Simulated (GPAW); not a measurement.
# 1 ML Cr on Rh(111), fcc site, 2 substrate layers: a ladder in the plane-wave cutoff

Wanted: the cheapest choice of the plane-wave cutoff that holds the magnetic results of 1 ML Cr on Rh(111), fcc site, 2 substrate layers.

Method: LDA; plane waves with GPAW's PAW setups, scalar-relativistic, in GPAW 26.7.0.

### Step 1. The structure

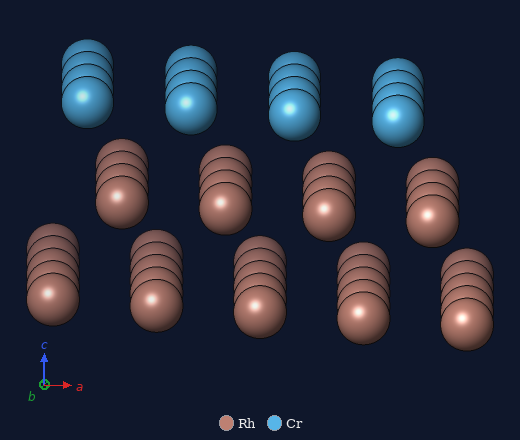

Start, viewed nearly edge on; rhodium pink, chromium blue. 4×4×1 cells are drawn. Some periodic images of atoms are drawn too.

The cell holds 3 atoms: 2 Rh and 1 Cr. Cell: a = 2.684 Å, b = 2.684 Å, c = 18.307 Å, α = 90.0°, β = 90.0°, γ = 120.0°. pseudomorphic film on the substrate's lattice, hard-sphere layer spacings, unrelaxed, 14 A of vacuum. Vacuum lies along c.

### Step 2. Rung 1 (250 eV), start ferro +

The ladder starts at a low cutoff and climbs, to see from where on the results stand still.

Contents of order1.py:

```python
import json
import numpy as np
from ase import Atoms
from ase.parallel import paropen, parprint
from gpaw import GPAW

atoms = Atoms(['Rh', 'Rh', 'Cr'],
    cell=[[2.683965, 0.0, 0.0],
         [-1.341983, 2.324382, 0.0],
         [0.0, 0.0, 18.30653]],
    scaled_positions=[[0.0, 0.0, 0.382377],
         [0.666667, 0.333333, 0.502086],
         [0.333333, 0.666667, 0.617623]],
    pbc=True,
    magmoms=[0.0, 0.0, 2.5])
atoms.calc = GPAW(mode={'name': 'pw', 'ecut': 250},
    xc='LDA',
    kpts={'size': (12, 12, 1), 'gamma': True},
    occupations={'name': 'fermi-dirac', 'width': 0.05},
    convergence={'density': 1e-05, 'energy': 1e-05},
    maxiter=200,
    symmetry={'tolerance': 1e-4},
    txt='order1.txt')
e = atoms.get_potential_energy(force_consistent=True)
res = {'free_energy': e, 'energy_sigma0': atoms.get_potential_energy(), 'fermi_energy': atoms.calc.get_fermi_level()}
res['moments'] = atoms.get_magnetic_moments().tolist()
res['total'] = atoms.get_magnetic_moment()
parprint('site moments (muB):', np.round(res['moments'], 3))
parprint(f"total moment: {res['total']:.3f} muB")
parprint(f'free energy: {e:.6f} eV')
atoms.calc.write('order1.gpw')
with paropen('results.json', 'w') as f:
    json.dump(res, f)
```

Run with:

```
$ OMP_NUM_THREADS=1 mpirun -n 2 gpaw python order1.py > order1.log
```

Numbers of over 12 decimals in the logs are rounded to 6 here.

The program printed:

```text
site moments (muB): [-0. -0. -0.]
total moment: -0.000 muB
free energy: -24.284696 eV

--- order1.txt ---
Input parameters:
  mode=PW(ecut=250),
  convergence={'density': 1e-05, 'energy': 1e-05},
  kpts=MonkhorstPack(size=(12, 12, 1), gamma=True),
  maxiter=200,
  occupations=Occupations(name='fermi-dirac', width=0.05),
  symmetry=Symmetry(tolerance=0.0001),
  xc=XC(name='LDA')

Diagonalizing LCAO Hamiltonian
Converting LCAO to pw mode

        Cr

           Rh

       Rh

Atoms  # Å, Bohr magnetons
|   | symbol |         x |        y |         z |    initial magnetic moments |
|---|--------|-----------|----------|-----------|-----------------------------|
| 0 |     Rh |  0.000000 | 0.000000 |  6.999996 | ( 0.0000,  0.0000,  0.0000) |
| 1 |     Rh |  1.341984 | 0.774793 |  9.191452 | ( 0.0000,  0.0000,  0.0000) |
| 2 |     Cr | -0.000002 | 1.549589 | 11.306534 | ( 0.0000,  0.0000,  2.5000) |

Unit cell  # Å
| periodic |         x |        y |         z |   lengths |     angles |
|----------|-----------|----------|-----------|-----------|------------|
|      yes |  2.683965 | 0.000000 |  0.000000 |  2.683965 |  90.000000 |
|      yes | -1.341983 | 2.324382 |  0.000000 |  2.683965 |  90.000000 |
|      yes |  0.000000 | 0.000000 | 18.306530 | 18.306530 | 120.000008 |

Number of symmetries: 6

BZ-sampling:
  Number of BZ points: 144
  Number of IBZ points: 19

  Monkhorst-Pack size: [12, 12, 1]
  Monkhorst-Pack shift: [0.041667, 0.041667, 0.0]

Plane wave coefficients: 1052
Cutoff: 250.0 eV

Spin-components: 2 (collinear spins)
Bands:           28
Projectors:      18
Spin-degeneracy: 1
Datatype:        complex128

Parallelization:
  kpt:    2
  domain: 1
  band:   1

Density:
  Valence electrons: 36.0
  Components: 2
  Grid points: [10 10 70]
  Charge: 0.0  # |e|

Potential:
  Grid points: [10 10 70]

[... setups left out ...]
Reference energy: -288544.943829  # eV

eigensolver:
  PPCG
  Converge bands: occupied
  niter=2

density mixing:
  MSR1-Mixer
  Pratt-step length: 0.05
  Maximum mixing coefficient: 0.75
  Old densities: 10
  SVD Regularization: 0.005
  Good broyden scale: 1.0
  Trust region scale: 1.0
  Backstep threshold: 4.0
  History deletion threshold: 6.0
  Fourier metric: weight=20.0, sigma=0.015

occupation numbers:
  Fermi-Dirac:
    width: 0.0500  # eV

poisson solver:
  ecut: 2000.0  # eV

xc functional:
  name: None

convergence criteria:
- Maximum integral of absolute [dens]ity change: 1e-05 electrons / valence electron
- Maximum [total energy] change in last 3 cyles: 1e-05 eV / valence electron
- Maximum integral of absolute [eigenst]ate change: 4e-08 eV^2 / valence electron
maximum number of iterations: 200

SCF iterations
|iter     |      energy | eigst |  dens |  magmom |
|---------|-------------|-------|-------|---------|
|iter:   1|       0s |  -37.619363 | +0.00 |       |  +2.4884|
|iter:   2|       1s |  -66.708141 | -0.00 | -0.47 |  +2.4073|
|iter:   3|       3s |  -30.440755 | -0.73 | -0.44 |  +2.3913|
|iter:   4|       5s |  -29.487591 | -0.96 | -0.72 |  +2.3842|
|iter:   5|       6s |  -25.575420 | -1.12 | -0.62 |  +2.1528|
|iter:   6|       8s |  -25.252381 | -1.59 | -0.94 |  +2.1263|
|iter:   7|       9s |  -25.891319 | -1.32 | -0.93 |  +1.9436|
|iter:   8|      11s |  -24.416695 | -2.11 | -0.95 |  +1.8458|
|iter:   9|      12s |  -24.439704 | -2.73 | -1.19 |  +1.6542|
|iter:  10|      14s |  -24.217313 | -2.44 | -1.19 |  +1.3686|
[... 14 iterations left out ...]
|iter:  25|      36s |  -24.261282c| -4.96 | -2.79 |  -0.0168|
|iter:  26|      38s |  -24.261158c| -4.94 | -3.00 |  -0.0162|
|iter:  27|      39s |  -24.261188c| -5.44 | -3.01 |  -0.0024|
|iter:  28|      41s |  -24.261242c| -6.10 | -3.55 |  -0.0019|
|iter:  29|      42s |  -24.261124c| -6.26 | -3.44 |  -0.0001|
|iter:  30|      44s |  -24.261167c| -6.99 | -3.45 |  -0.0001|
|iter:  31|      45s |  -24.261169c| -7.37 | -4.11 |  -0.0003|
|iter:  32|      47s |  -24.261168c| -7.68c| -4.26 |  -0.0003|
|iter:  33|      47s |  -24.261166c| -8.05c| -4.63 |  -0.0002|
|iter:  34|      48s |  -24.261165c| -8.64c| -5.30c|  -0.0000|

Converged in 34 steps
Energy contributions relative to reference atoms: (reference = -288544.943829)

Energy contributions:
  Kinetic:         -30.561871
  Coulomb:          17.244932
  Zero:              1.031629
  External:          0.000000
  Xc:              -11.952325
  Entropy:          -0.047061
  Spinorbit:         0.000000
  ----------------------------
  Free energy:     -24.284696
  Extrapolated:    -24.261165

dipole moment: (-3.383123, -7.428626, 0.023233)  # |e|*Ang

Total magnetic moment: (0.000000, 0.000000, -0.000042)

Local magnetic moments
|        x |        y |         z |
|----------|----------|-----------|
| 0.000000 | 0.000000 | -0.000012 |  # Rh   0
| 0.000000 | 0.000000 | -0.000014 |  # Rh   1
| 0.000000 | 0.000000 | -0.000016 |  # Cr   2

Fermi level: 0.382
Eigenvalues  # (at kpt = [-0.000, -0.000, 0.000])
| band index |      eig [eV] | occ [0-1] |      eig [eV] | occ [0-1] |
|------------|---------------|-----------|---------------|-----------|
|          0 |       -46.381 |     1.000 |       -46.381 |     1.000 |
|        ... |               |           |               |           |
|         12 |        -2.102 |     1.000 |        -2.102 |     1.000 |
|         13 |        -2.102 |     1.000 |        -2.102 |     1.000 |
|         14 |        -0.821 |     1.000 |        -0.821 |     1.000 |
|         15 |        -0.713 |     1.000 |        -0.713 |     1.000 |
|         16 |        -0.713 |     1.000 |        -0.713 |     1.000 |
|         17 |         0.158 |     0.989 |         0.158 |     0.989 |
|         18 |         0.343 |     0.684 |         0.343 |     0.684 |
|         19 |         0.343 |     0.684 |         0.343 |     0.684 |
|         20 |         0.696 |     0.002 |         0.696 |     0.002 |
|         21 |         0.696 |     0.002 |         0.696 |     0.002 |
|         22 |         1.381 |     0.000 |         1.381 |     0.000 |
|         23 |         1.737 |     0.000 |         1.737 |     0.000 |
|         24 |         1.737 |     0.000 |         1.737 |     0.000 |
|         25 |         5.415 |     0.000 |         5.415 |     0.000 |
|         26 |         6.064 |     0.000 |         6.064 |     0.000 |
|         27 |         7.062 |     0.000 |         7.061 |     0.000 |

No gap
No difference between direct/indirect transitions
```

Elapsed: 54 s, on 2 MPI ranks of Arm Neoverse N1, shared host; peak memory 0.35 GiB.

The spin moment in the augmentation sphere vanishes on all atoms.

This step gave:

* final state: non-magnetic

After 34 cycles the seed has died away: no moment is left.

### Step 3. Rung 1 (250 eV), start antiferro q=(0,1/2,0) +-

The second start gives the energy difference between the two end states, the quantity that is followed up the ladder. Its q is in fractions of the reciprocal vectors of the first run's cell.

Contents of order2.py:

```python
import json
import numpy as np
from ase import Atoms
from ase.parallel import paropen, parprint
from gpaw import GPAW

atoms = Atoms(['Rh', 'Rh', 'Rh', 'Rh', 'Cr', 'Cr'],
    cell=[[2.683965, 0.0, 0.0],
         [-2.683966, 4.648764, 0.0],
         [0.0, 0.0, 18.30653]],
    scaled_positions=[[0.0, 0.0, 0.382377],
         [0.0, 0.5, 0.382377],
         [0.666667, 0.1666665, 0.502086],
         [0.666667, 0.6666665, 0.502086],
         [0.333333, 0.3333335, 0.617623],
         [0.333333, 0.8333335, 0.617623]],
    pbc=True,
    magmoms=[0.0, 0.0, 0.0, 0.0, 2.5, -2.5])
atoms.calc = GPAW(mode={'name': 'pw', 'ecut': 250},
    xc='LDA',
    kpts={'size': (12, 6, 1), 'gamma': True},
    occupations={'name': 'fermi-dirac', 'width': 0.05},
    convergence={'density': 1e-05, 'energy': 1e-05},
    maxiter=200,
    symmetry={'tolerance': 1e-4},
    txt='order2.txt')
e = atoms.get_potential_energy(force_consistent=True)
res = {'free_energy': e, 'energy_sigma0': atoms.get_potential_energy(), 'fermi_energy': atoms.calc.get_fermi_level()}
res['moments'] = atoms.get_magnetic_moments().tolist()
res['total'] = atoms.get_magnetic_moment()
parprint('site moments (muB):', np.round(res['moments'], 3))
parprint(f"total moment: {res['total']:.3f} muB")
parprint(f'free energy: {e:.6f} eV')
atoms.calc.write('order2.gpw')
with paropen('results.json', 'w') as f:
    json.dump(res, f)
```

Run with:

```
$ OMP_NUM_THREADS=1 mpirun -n 2 gpaw python order2.py > order2.log
```

The program printed:

```text
site moments (muB): [ 0.006 -0.006  0.011 -0.011  2.037 -2.037]
total moment: 0.000 muB
free energy: -48.689481 eV

--- order2.txt ---
Input parameters:
  mode=PW(ecut=250),
  convergence={'density': 1e-05, 'energy': 1e-05},
  kpts=MonkhorstPack(size=(12, 6, 1), gamma=True),
  maxiter=200,
  occupations=Occupations(name='fermi-dirac', width=0.05),
  symmetry=Symmetry(tolerance=0.0001),
  xc=XC(name='LDA')

Diagonalizing LCAO Hamiltonian
Converting LCAO to pw mode

          Cr
           Cr

            Rh
              Rh

         Rh
          Rh

Atoms  # Å, Bohr magnetons
|   | symbol |         x |        y |         z |    initial magnetic moments |
|---|--------|-----------|----------|-----------|-----------------------------|
| 0 |     Rh |  0.000000 | 0.000000 |  6.999996 | ( 0.0000,  0.0000,  0.0000) |
| 1 |     Rh | -1.341983 | 2.324382 |  6.999996 | ( 0.0000,  0.0000,  0.0000) |
| 2 |     Rh |  1.341984 | 0.774793 |  9.191452 | ( 0.0000,  0.0000,  0.0000) |
| 3 |     Rh |  0.000001 | 3.099175 |  9.191452 | ( 0.0000,  0.0000,  0.0000) |
| 4 |     Cr | -0.000002 | 1.549589 | 11.306534 | ( 0.0000,  0.0000,  2.5000) |
| 5 |     Cr | -1.341985 | 3.873971 | 11.306534 | ( 0.0000,  0.0000, -2.5000) |

Number of symmetries: 1

BZ-sampling:
  Number of BZ points: 72
  Number of IBZ points: 38

  Monkhorst-Pack size: [12, 6, 1]
  Monkhorst-Pack shift: [0.041667, 0.083333, 0.0]

Plane wave coefficients: 2104
Cutoff: 250.0 eV

Spin-components: 2 (collinear spins)
Bands:           48
Projectors:      36
Spin-degeneracy: 1
Datatype:        complex128

Parallelization:
  kpt:    2
  domain: 1
  band:   1

Density:
[...]
Converged in 40 steps
Energy contributions relative to reference atoms: (reference = -577089.887658)

Energy contributions:
  Kinetic:         -41.703736
  Coulomb:          18.823473
  Zero:              2.040451
  External:          0.000000
  Xc:              -27.755995
  Entropy:          -0.093675
  Spinorbit:         0.000000
  ----------------------------
  Free energy:     -48.689481
  Extrapolated:    -48.642644

dipole moment: (-6.716687, -14.878655, 0.052739)  # |e|*Ang

Total magnetic moment: (0.000000, 0.000000, 0.000182)

Local magnetic moments
|        x |        y |         z |
|----------|----------|-----------|
| 0.000000 | 0.000000 |  0.005871 |  # Rh   0
| 0.000000 | 0.000000 | -0.005727 |  # Rh   1
| 0.000000 | 0.000000 |  0.011304 |  # Rh   2
| 0.000000 | 0.000000 | -0.011275 |  # Rh   3
| 0.000000 | 0.000000 |  2.037302 |  # Cr   4
| 0.000000 | 0.000000 | -2.037306 |  # Cr   5

Fermi level: 0.432
Eigenvalues  # (at kpt = [-0.000, 0.000, 0.000])
| band index |      eig [eV] | occ [0-1] |      eig [eV] | occ [0-1] |
|------------|---------------|-----------|---------------|-----------|
|          0 |       -46.528 |     1.000 |       -46.528 |     1.000 |
|        ... |               |           |               |           |
|         27 |        -1.031 |     1.000 |        -1.031 |     1.000 |
|         28 |        -0.670 |     1.000 |        -0.670 |     1.000 |
|         29 |        -0.607 |     1.000 |        -0.607 |     1.000 |
|         30 |        -0.410 |     1.000 |        -0.410 |     1.000 |
[...]
|         40 |         1.378 |     0.000 |         1.378 |     0.000 |
|         41 |         1.585 |     0.000 |         1.585 |     0.000 |
|         42 |         1.654 |     0.000 |         1.654 |     0.000 |
|        ... |               |           |               |           |
|         47 |         4.280 |     0.000 |         4.280 |     0.000 |

No gap
No difference between direct/indirect transitions
```

Wall time 6.6 min (2 MPI ranks); peak memory 0.51 GiB.

Spin moment in the augmentation sphere by atom:

```tsv
atom	spin moment in the augmentation sphere (μB)
Rh1	0.01
Rh2	-0.01
Rh3	0.01
Rh4	-0.01
Cr5	2.04
Cr6	-2.04
```

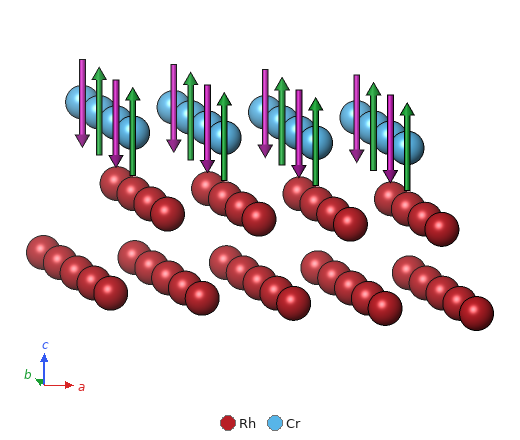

Spin moment in the augmentation sphere as arrows, the longest 2.04 μB. Up and down stand for the sign. Arrows give size and sign along the axis of quantisation, drawn up and down the page. The two directions have two colours. 4×2×1 cells are drawn. Some periodic images of atoms are drawn too.

This step gave:

```yaml
magnetization: 0 μB
final_state: antiferromagnetic
```

This start lies -60.0 meV a seeded atom from the first; its largest moment is 2.04 μB.

### Step 4. Rung 2 (325 eV), start ferro +

order1.py is the script of step 2 with these lines changed:

```diff
@@ -15,3 +15,3 @@
     magmoms=[0.0, 0.0, 2.5])
-atoms.calc = GPAW(mode={'name': 'pw', 'ecut': 250},
+atoms.calc = GPAW(mode={'name': 'pw', 'ecut': 325},
     xc='LDA',
```

Run with:

```
$ OMP_NUM_THREADS=1 mpirun -n 2 gpaw python order1.py > order1.log
```

The program printed:

```text
site moments (muB): [ 0.  0. -0.]
total moment: 0.000 muB
free energy: -24.863799 eV

--- order1.txt ---
Input parameters:
  mode=PW(ecut=325),
  convergence={'density': 1e-05, 'energy': 1e-05},
  kpts=MonkhorstPack(size=(12, 12, 1), gamma=True),
  maxiter=200,
  occupations=Occupations(name='fermi-dirac', width=0.05),
  symmetry=Symmetry(tolerance=0.0001),
  xc=XC(name='LDA')

Diagonalizing LCAO Hamiltonian
[...]
|         14 |        -0.818 |     1.000 |        -0.818 |     1.000 |
|         15 |        -0.714 |     1.000 |        -0.714 |     1.000 |
[...]
|         24 |         1.714 |     0.000 |         1.714 |     0.000 |
|         25 |         5.391 |     0.000 |         5.391 |     0.000 |
|         26 |         6.047 |     0.000 |         6.047 |     0.000 |
|         27 |         7.019 |     0.000 |         7.018 |     0.000 |

No gap
No difference between direct/indirect transitions

[key lines of the parts left out:]
Free energy:     -24.863799
Converged in 36 steps
dipole moment: (-3.396935, -7.415525, 0.022841)  # |e|*Ang
Fermi level: 0.370
```

The job ended after 70 s (2 MPI ranks; peak memory 0.38 GiB; 2.3 min of CPU time).

Read from the output:

* final state: non-magnetic

After 36 cycles the seed has died away: no moment is left.

### Step 5. Rung 2 (325 eV), start antiferro q=(0,1/2,0) +-

order2.py is the script of step 3 with these lines changed:

```diff
@@ -18,3 +18,3 @@
     magmoms=[0.0, 0.0, 0.0, 0.0, 2.5, -2.5])
-atoms.calc = GPAW(mode={'name': 'pw', 'ecut': 250},
+atoms.calc = GPAW(mode={'name': 'pw', 'ecut': 325},
     xc='LDA',
```

Run with:

```
$ OMP_NUM_THREADS=1 mpirun -n 2 gpaw python order2.py > order2.log
```

The program printed:

```text
site moments (muB): [ 0.007 -0.007  0.013 -0.013  2.092 -2.092]
total moment: 0.000 muB
free energy: -49.862043 eV

--- order2.txt ---
Input parameters:
  mode=PW(ecut=325),
  convergence={'density': 1e-05, 'energy': 1e-05},
  kpts=MonkhorstPack(size=(12, 6, 1), gamma=True),
  maxiter=200,
  occupations=Occupations(name='fermi-dirac', width=0.05),
  symmetry=Symmetry(tolerance=0.0001),
  xc=XC(name='LDA')

[...]
|         30 |        -0.402 |     1.000 |        -0.402 |     1.000 |
[...]
|         40 |         1.394 |     0.000 |         1.394 |     0.000 |
|         41 |         1.545 |     0.000 |         1.545 |     0.000 |
|         42 |         1.656 |     0.000 |         1.656 |     0.000 |
|        ... |               |           |               |           |
|         47 |         4.277 |     0.000 |         4.277 |     0.000 |

No gap
No difference between direct/indirect transitions

[key lines of the parts left out:]
Free energy:     -49.862043
Converged in 42 steps
dipole moment: (-6.740576, -14.854256, 0.052216)  # |e|*Ang
Fermi level: 0.425
```

Run time: 11 min. Hardware: 2 MPI ranks; peak memory 0.63 GiB.

Numbers from this step:

* magnetization: 0 μB
* final state: antiferromagnetic
* largest moment: 2.092 μB

This start lies -67.2 meV a seeded atom from the first, a change of -7.2 meV since rung 1; its largest moment is 2.09 μB.

### Step 6. Rung 3 (400 eV), start ferro +

order1.py is the script of step 4 with these lines changed:

```diff
@@ -15,3 +15,3 @@
     magmoms=[0.0, 0.0, 2.5])
-atoms.calc = GPAW(mode={'name': 'pw', 'ecut': 325},
+atoms.calc = GPAW(mode={'name': 'pw', 'ecut': 400},
     xc='LDA',
```

Run with:

```
$ OMP_NUM_THREADS=1 mpirun -n 2 gpaw python order1.py > order1.log
```

The program printed:

```text
site moments (muB): [-0.  0. -0.]
total moment: -0.000 muB
free energy: -25.251520 eV

--- order1.txt ---
Input parameters:
  mode=PW(ecut=400),
  convergence={'density': 1e-05, 'energy': 1e-05},
  kpts=MonkhorstPack(size=(12, 12, 1), gamma=True),
  maxiter=200,
  occupations=Occupations(name='fermi-dirac', width=0.05),
  symmetry=Symmetry(tolerance=0.0001),
  xc=XC(name='LDA')

Diagonalizing LCAO Hamiltonian
[...]
|         14 |        -0.820 |     1.000 |        -0.820 |     1.000 |
|         15 |        -0.719 |     1.000 |        -0.719 |     1.000 |
[...]
|         24 |         1.708 |     0.000 |         1.708 |     0.000 |
|         25 |         5.393 |     0.000 |         5.393 |     0.000 |
|         26 |         6.043 |     0.000 |         6.043 |     0.000 |
|         27 |         7.019 |     0.000 |         7.030 |     0.000 |

No gap
No difference between direct/indirect transitions

[key lines of the parts left out:]
Free energy:     -25.251520
Converged in 35 steps
dipole moment: (-3.400524, -7.410309, 0.022804)  # |e|*Ang
Fermi level: 0.367
```

Elapsed: 1.8 min, on 2 MPI ranks; peak memory 0.42 GiB.

This step gave:

```
final state : non-magnetic
```

After 35 cycles the seed has died away: no moment is left.

### Step 7. Rung 3 (400 eV), start antiferro q=(0,1/2,0) +-

order2.py is the script of step 5 with these lines changed:

```diff
@@ -18,3 +18,3 @@
     magmoms=[0.0, 0.0, 0.0, 0.0, 2.5, -2.5])
-atoms.calc = GPAW(mode={'name': 'pw', 'ecut': 325},
+atoms.calc = GPAW(mode={'name': 'pw', 'ecut': 400},
     xc='LDA',
```

Run with:

```
$ OMP_NUM_THREADS=1 mpirun -n 2 gpaw python order2.py > order2.log
```

The program printed:

```text
site moments (muB): [ 0.006 -0.006  0.013 -0.013  2.122 -2.122]
total moment: -0.001 muB
free energy: -50.644850 eV

--- order2.txt ---
Input parameters:
  mode=PW(ecut=400),
  convergence={'density': 1e-05, 'energy': 1e-05},
  kpts=MonkhorstPack(size=(12, 6, 1), gamma=True),
  maxiter=200,
  occupations=Occupations(name='fermi-dirac', width=0.05),
  symmetry=Symmetry(tolerance=0.0001),
  xc=XC(name='LDA')

[...]
|         30 |        -0.399 |     1.000 |        -0.400 |     1.000 |
[...]
|         40 |         1.400 |     0.000 |         1.400 |     0.000 |
|         41 |         1.544 |     0.000 |         1.544 |     0.000 |
|         42 |         1.664 |     0.000 |         1.664 |     0.000 |
|        ... |               |           |               |           |
|         47 |         4.278 |     0.000 |         4.278 |     0.000 |

No gap
No difference between direct/indirect transitions

[key lines of the parts left out:]
Free energy:     -50.644850
Converged in 46 steps
dipole moment: (-6.744923, -14.847062, 0.052312)  # |e|*Ang
Fermi level: 0.424
```

It took 16 min on 2 MPI ranks; peak memory 0.74 GiB; 32 min of CPU time.

Numbers from this step:

```
magnetization  : 0 μB
final state    : antiferromagnetic
largest moment : 2.122 μB
```

This start lies -70.9 meV a seeded atom from the first, a change of -3.7 meV since rung 2; its largest moment is 2.12 μB.

(Continued in part 2 of 2.)

[Logs and program files are shortened in this print: banners, set-up blocks, solver, clock and traceback lines can be left out without a mark of their own.]

[Logs are printed without paths, hosts, clocks, repeated set-up lines and the standing remarks that a program may print on its own settings, such as how far it seeks lower states.]

[Hosts, paths, dates, database ids (printed as entryN), source tags and the programs' standing remarks are cut or masked in the printed files.]

[Where a cell is said to come from a database of computed structures, the database is the Materials Project.]
